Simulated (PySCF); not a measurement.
```xyz
18

N     2.8529    0.2026   -0.3400
Al    0.9794    0.4570    0.4719
C    -0.3694   -0.4950   -0.6868
C    -1.4939    0.5666   -0.7685
C    -1.9448    0.1003    0.6125
C    -1.2251   -1.2241    0.3779
H     3.4818    0.7007    0.2846
H     3.1496   -0.7694   -0.3822
H     2.9384    0.6097   -1.2682
H     1.3075   -0.2054    1.8579
H     0.9848    2.0269    0.3979
H    -0.2391   -1.0683   -1.6126
H    -2.2361    0.3629   -1.5418
H    -1.1829    1.6152   -0.8401
H    -1.4205    0.6745    1.3872
H    -3.0123    0.0797    0.8320
H    -1.8833   -1.9889   -0.0366
H    -0.6957   -1.6388    1.2433
```

Geometry: GFN2-xTB.

Theory: PBE0/pcSseg-1, SCF density, gas phase, non-relativistic (PySCF).

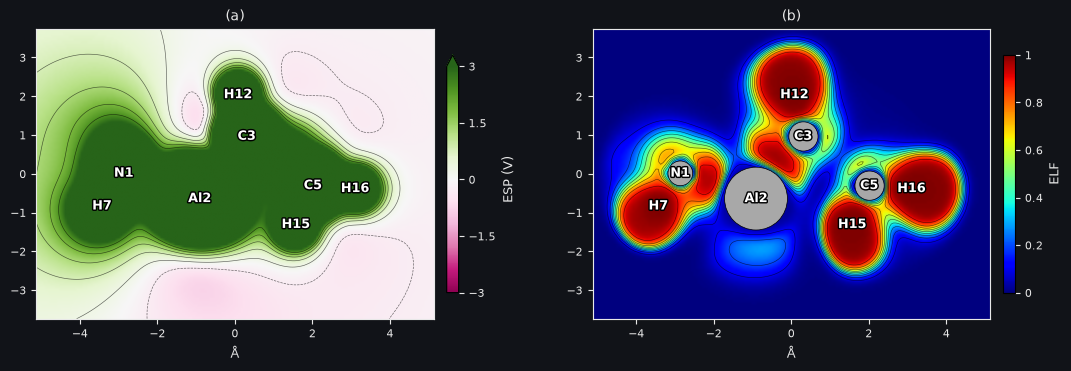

C₄H₁₂AlN (SMILES [NH3+][AlH2-][CH]1CCC1). (a) molecular electrostatic potential; (b) electron localisation function on the plane of atoms H15, C5 and H16. Grey discs cover the atomic cores in the ELF map.

**Describe what can be read from this map.**

The plane passes through N, Al, C and H nuclei.
C–Al (2.02 Å): the ELF peaks at about 0.95 between the atoms, as expected for a shared but strongly polarised pair.
Al–N (2.06 Å): the ELF peaks at about 0.95 in the valence shell of N, 0.7 Å from its nucleus, and is about 0.70 at the midpoint.
N–H (1.02 Å): the ELF climbs to about 1 towards the hydrogen, as it does in any bond to H: a covalent bond by its length.
C–H (1.09 Å): the ELF climbs to about 1 towards the hydrogen: an ordinary covalent bond to hydrogen.
Outside the dense part of the molecule the potential is most negative (−0.8 V) near H10, which lies off the plane.

Timing: the PBE0/pcSseg-1 NMR shielding run behind this (18 atoms in its input) needed 36 s of wall time on one thread (processor not recorded).
